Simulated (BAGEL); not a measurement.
# CH7NSi (SMILES CN[SiH3]): HF/6-31G(d) (density fitting with qzvpp-jkfit, spherical functions)

Aim: the electronic atomisation energy of CH7NSi at HF/6-31G* (density fitting with qzvpp-jkfit, spherical functions), from 5 runs. 

The calculation is run with BAGEL 1.2.2.

20 further runs of the same task are left out: 20 set aside as unsound or not needed.

### 1 The structure to begin with

The species is CH7NSi (10 atoms), meant as a singlet with charge 0. SMILES: `CN[SiH3]`. Geometry: relaxed at PBE0-D4/def2-TZVP.

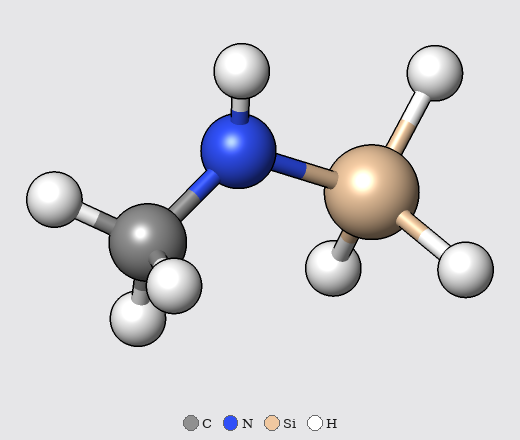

The structure, seen from a chosen angle (carbon grey, nitrogen blue, silicon light orange, hydrogen white).

### 2 A single-point energy at HF/6-31G(d) (density fitting with qzvpp-jkfit, spherical functions)

hf.json reads:

```json
{ "bagel" : [

{
  "title" : "molecule",
  "basis" : "6-31gs.json",
  "df_basis" : "qzvpp-jkfit",
  "angstrom" : "true",
  "geometry" : [
    { "atom" : "C", "xyz" : [   -1.074200,    0.550900,   -0.686800 ] },
    { "atom" : "N", "xyz" : [    0.329000,    0.241400,   -0.516000 ] },
    { "atom" : "Si", "xyz" : [    0.929400,   -0.683100,    0.798800 ] },
    { "atom" : "H", "xyz" : [   -1.308100,    0.733100,   -1.739500 ] },
    { "atom" : "H", "xyz" : [   -1.677600,   -0.304000,   -0.369400 ] },
    { "atom" : "H", "xyz" : [   -1.409300,    1.422100,   -0.108200 ] },
    { "atom" : "H", "xyz" : [    0.946000,    0.922900,   -0.927500 ] },
    { "atom" : "H", "xyz" : [    0.210800,   -1.985700,    0.830700 ] },
    { "atom" : "H", "xyz" : [    0.753100,   -0.063800,    2.149000 ] },
    { "atom" : "H", "xyz" : [    2.383900,   -0.885000,    0.571800 ] }
  ]
},
{ "title" : "hf" },
{ "title" : "print", "file" : "orbitals.molden", "orbitals" : "true" }

]}
```

The basis set 6-31G* is read from a file made from the Basis Set Exchange's data (not shown).

Command:

```
$ BAGEL_NUM_THREADS=1 BAGEL hf.json > hf.out
```

The program printed:

```text
* using 1 threads per process

  ===============================================================
  ===============================================================

  *** Geometry ***

  { "atom" : "C", "xyz" : [     -2.029944,      1.041050,     -1.297864 ] },
  { "atom" : "N", "xyz" : [      0.621720,      0.456180,     -0.975099 ] },
  { "atom" : "Si", "xyz" : [      1.756311,     -1.290872,      1.509513 ] },
  { "atom" : "H", "xyz" : [     -2.471951,      1.385358,     -3.287179 ] },
  { "atom" : "H", "xyz" : [     -3.170205,     -0.574477,     -0.698065 ] },
  { "atom" : "H", "xyz" : [     -2.663191,      2.687380,     -0.204468 ] },
  { "atom" : "H", "xyz" : [      1.787681,      1.744028,     -1.752721 ] },
  { "atom" : "H", "xyz" : [      0.398354,     -3.752429,      1.569795 ] },
  { "atom" : "H", "xyz" : [      1.423153,     -0.120565,      4.061021 ] },
  { "atom" : "H", "xyz" : [      4.504918,     -1.672408,      1.080545 ] },

  Number of auxiliary basis functions:      406

  Since a DF basis is specified, we compute 2- and 3-index integrals:
    o Being stored without compression. Storage requirement is 0.012 GB

  Number of basis functions:       60
  Number of electrons      :       34

    * METHOD: MOLECULE                             0.15

  *** RHF ***

  === Nuclear Repulsion ===
   116.4910924344

      * DIIS with orbital gradients will be used.

  === RHF iteration (6-31gs.json) ===
      0       -385.16375578          0.02226736           0.03
      1       -385.26576038          0.01241753           0.02
      2       -385.30481262          0.00195281           0.02
      3       -385.30610572          0.00022626           0.03
      4       -385.30612405          0.00007170           0.02
      5       -385.30612609          0.00001272           0.02
      6       -385.30612622          0.00000365           0.03
      7       -385.30612624          0.00000128           0.03
      8       -385.30612624          0.00000025           0.02
      9       -385.30612624          0.00000008           0.02
     10       -385.30612624          0.00000003           0.03
     11       -385.30612624          0.00000001           0.02
    * SCF iteration converged.

    * Permanent dipole moment:
           (    0.129816,    -0.427393,     0.196184) a.u.

    * METHOD: HF                                   0.41

    * METHOD: PRINT                                0.01

  ===============================================================
```

Wall time 0.72 s (1 thread of Arm Neoverse V1, shared host).

### 3 The C atom

job.json reads:

```json
{ "bagel": [

{
  "title": "molecule",
  "basis": "6-31gs.json",
  "df_basis": "qzvpp-jkfit",
  "angstrom": true,
  "geometry": [
    { "atom": "C", "xyz": [       0.000000,       0.000000,       0.000000 ] }
  ]
},

{
  "title": "uhf",
  "nopen": 2
},

{
  "title": "print",
  "file": "orbitals.molden",
  "orbitals": true
}

]}
```

The basis set 6-31G* is read from a file made from the Basis Set Exchange's data (not shown).

Run the same way, it converges to -37.68057 Eh (log not shown).

### 4 The H atom, same level

calc.json reads:

```json
{ "bagel" : [

{
  "title" : "molecule",
  "basis" : "6-31gs.json",
  "df_basis" : "qzvpp-jkfit",
  "angstrom" : true,
  "geometry" : [
    { "atom" : "H", "xyz" : [    0.000000,    0.000000,    0.000000 ] }
  ]
},
{
  "title" : "uhf",
  "nopen" : 1
},
{
  "title" : "print",
  "file" : "orbitals.molden",
  "orbitals" : true
}

]}
```

The basis set 6-31G* is read from a file made from the Basis Set Exchange's data (not shown).

Command:

```
$ BAGEL_NUM_THREADS=1 BAGEL calc.json > calc.out
```

The program printed:

```text
* using 1 threads per process

  ===============================================================
  ===============================================================

  *** Geometry ***

  { "atom" : "H", "xyz" : [      0.000000,      0.000000,      0.000000 ] },

  Number of auxiliary basis functions:       18

  Since a DF basis is specified, we compute 2- and 3-index integrals:
    o Being stored without compression. Storage requirement is 0.000 GB

  Number of basis functions:        2
  Number of electrons      :        1

    * METHOD: MOLECULE                             0.01

  *** Open-shell HF ***

  === Nuclear Repulsion ===
     0.0000000000

      * DIIS with orbital gradients will be used.

  === UHF iteration (6-31gs.json) ===
      0         -0.49072816          0.08996690           0.00
      1         -0.49744587          0.02923745           0.00
      2         -0.49815036          0.00947238           0.00
      3         -0.49823291          0.00000000           0.00
    * SCF iteration converged.

    * S^2 (UHF) is 0.7500

    * Permanent dipole moment:
           (    0.000000,     0.000000,     0.000000) a.u.

    * METHOD: UHF                                  0.01

    * METHOD: PRINT                                0.00

  ===============================================================
```

Wall time 0.18 s (1 thread of Arm Neoverse V1, shared host).

### 5 The N atom, same level

hf.json reads:

```json
{ "bagel": [

{
  "title": "molecule",
  "basis": "6-31gs.json",
  "df_basis": "qzvpp-jkfit",
  "angstrom": true,
  "geometry": [
    { "atom": "N", "xyz": [    0.000000,    0.000000,    0.000000 ] }
  ]
},
{
  "title": "uhf",
  "nopen": 3
},
{
  "title": "print",
  "file": "orbitals.molden",
  "orbitals": true
}

]}
```

The basis set 6-31G* is read from a file made from the Basis Set Exchange's data (not shown).

Command:

```
$ BAGEL_NUM_THREADS=1 BAGEL hf.json > hf.out
```

The program printed:

```text
* using 1 threads per process

  ===============================================================
  ===============================================================

  *** Geometry ***

  { "atom" : "N", "xyz" : [      0.000000,      0.000000,      0.000000 ] },

  Number of auxiliary basis functions:       77

  Since a DF basis is specified, we compute 2- and 3-index integrals:
    o Being stored without compression. Storage requirement is 0.000 GB

  Number of basis functions:       14
  Number of electrons      :        7

    * METHOD: MOLECULE                             0.01

  *** Open-shell HF ***

  === Nuclear Repulsion ===
     0.0000000000

      * DIIS with orbital gradients will be used.

  === UHF iteration (6-31gs.json) ===
      0        -54.36942244          0.02035056           0.00
      1        -54.38283803          0.00678528           0.00
      2        -54.38465455          0.00243562           0.00
      3        -54.38499345          0.00010923           0.00
      4        -54.38499676          0.00002621           0.00
      5        -54.38499699          0.00000196           0.00
      6        -54.38499699          0.00000013           0.00
      7        -54.38499699          0.00000000           0.00
    * SCF iteration converged.

    * S^2 (UHF) is 3.7546

    * Permanent dipole moment:
           (   -0.000000,     0.000000,     0.000000) a.u.

    * METHOD: UHF                                  0.02

    * METHOD: PRINT                                0.00

  ===============================================================
```

Run time: 0.18 s. Hardware: 1 thread of Arm Neoverse V1, shared host.

### 6 The Si atom at the same level

calc.json reads:

```json
{ "bagel": [

{
  "title": "molecule",
  "basis": "6-31gs.json",
  "df_basis": "qzvpp-jkfit",
  "angstrom": true,
  "geometry": [
    { "atom": "Si", "xyz": [       0.000000,       0.000000,       0.000000 ] }
  ]
},

{ "title": "uhf", "nopen": 2 },

{ "title": "print", "file": "orbitals.molden", "orbitals": true }

]}
```

The basis set 6-31G* is read from a file made from the Basis Set Exchange's data (not shown).

Run the same way, it converges to -288.83102 Eh (log not shown).

### 7 What came out

At HF/6-31G* (density fitting with qzvpp-jkfit, spherical functions):

| quantity | value |
| --- | --- |
| molecule: total energy | -385.30613 Eh |
| molecule: dipole moment | 1.24 D |
| molecule: HOMO energy | -10.04 eV |
| molecule: LUMO energy | 4.20 eV |
| molecule: HOMO–LUMO gap | 14.24 eV |
| C atom: total energy | -37.68057 Eh |
| C atom: dipole moment | 0.00 D |
| C atom: ⟨S²⟩ | 2.005 |
| H atom: total energy | -0.49823 Eh |
| H atom: dipole moment | 0.00 D |
| H atom: ⟨S²⟩ | 0.750 |
| N atom: total energy | -54.38500 Eh |
| N atom: dipole moment | 0.00 D |
| N atom: ⟨S²⟩ | 3.755 |
| Si atom: total energy | -288.83102 Eh |
| Si atom: dipole moment | 0.00 D |
| Si atom: ⟨S²⟩ | 2.006 |
| electronic atomisation energy | 25.086 eV |

Taking the molecule apart into free atoms costs 25.09 eV (2420 kJ/mol), before zero-point energy and without spin-orbit coupling. Hartree–Fock lacks the correlation of the bonding pairs, which as a rule makes this value much too low; in minimal bases other errors can mask that.
